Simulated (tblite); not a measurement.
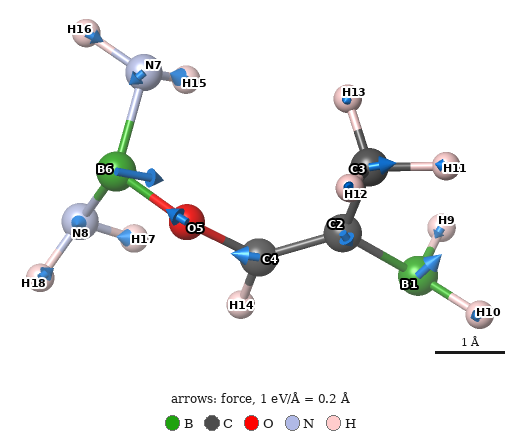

Starting geometry of C3H10B2N2O with the computed forces as blue arrows. Style: ball-and-stick. Shown at a tilt.

These are results of tblite, GFN2-xTB geometry optimisation, gas phase, not measurements. 

What follows when this structure is relaxed?

It isn't relaxed: the largest force vector, on B6, is 4.21 eV/Å. The final displacements follow the starting forces only in part (cosine between the two patterns 0.34). The energy falls by 340.3 kJ/mol in 186 geometry steps. The largest move after the best rigid fit is that of H9, 2.10 Å. Largest moves by element: H 2.10 Å, O 1.39 Å, N 0.79 Å, C 0.73 Å, B 0.72 Å. Some distances before and after: B6–N7 1.543 → 1.407 Å, O5–B6 1.495 → 1.388 Å, C4–O5 1.397 → 1.335 Å, N7–H15 1.062 → 1.002 Å. Bond angles that change, for instance: B6–N7–H15 103.0° → 121.6°, B6–N7–H16 110.6° → 124.3°, B6–N8–H17 110.2° → 122.7°. Among other motions, groups turn about C4–O5 by about 70°, C2–C3 by about 65°.

Timing: the GFN2-xTB geometry optimisation behind this (18 atoms in its input) took 1.9 s on one thread of Arm Neoverse N1, with a peak memory of 0.18 GiB. The host was shared with other jobs, which can slow a run.
